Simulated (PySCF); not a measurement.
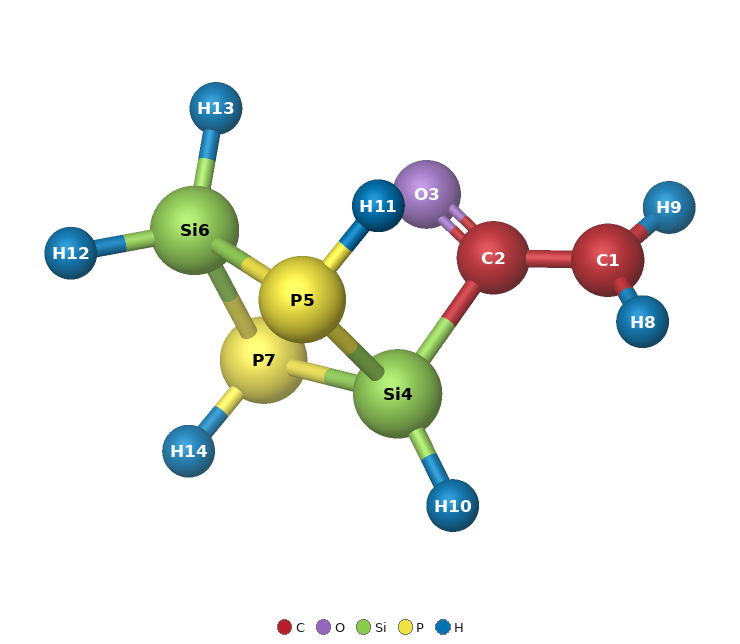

The species is neutral and a spin doublet. The geometry was computed by an optimisation with GFN2-xTB. No frequency run is at hand to confirm it as a minimum. Computed with UKS B3LYP, pcH-1 on C H O P Si, non-relativistic (PySCF 2.14.0). Fermi-contact and spin-dipolar terms alone, no spin-orbit part.

Question. Which nucleus has the largest dipolar (anisotropic) hyperfine coupling?

Answer. 17O at O3: principal values −109.1, 50.4, 58.6 MHz.

List the isotropic and dipolar parts for the nuclei with the largest dipolar parts, one of each equivalent set.

```tsv
atom	isotope	a_iso (MHz)	dipolar part (MHz)
O3	17O	−20.9	−109.1, 50.4, 58.6
C1	13C	59.4	−42.5, −40.1, 82.7
P5	31P	−0.9	−40.3, −35.8, 76.0
Si4	29Si	−33.5	−29.7, 13.1, 16.7
P7	31P	18.8	−15.5, −10.8, 26.3
C2	13C	−32.5	−24.9, 0.8, 24.1
H8	1H	−27.7	−19.0, −4.7, 23.8
H9	1H	−3.5	−18.5, −3.0, 21.5
```

The geometry is semi-empirical. Around P, Si such bond lengths and angles can be off by a tenth of an ångström or more and by several degrees, and values that hang on the shape move with them.

Run time: the PySCF run behind this (14 atoms in its input) needed 2.5 min (wall time) on one thread of Arm Neoverse V2, with a peak memory of 1 GiB. The host was shared with other jobs, which can slow a run.
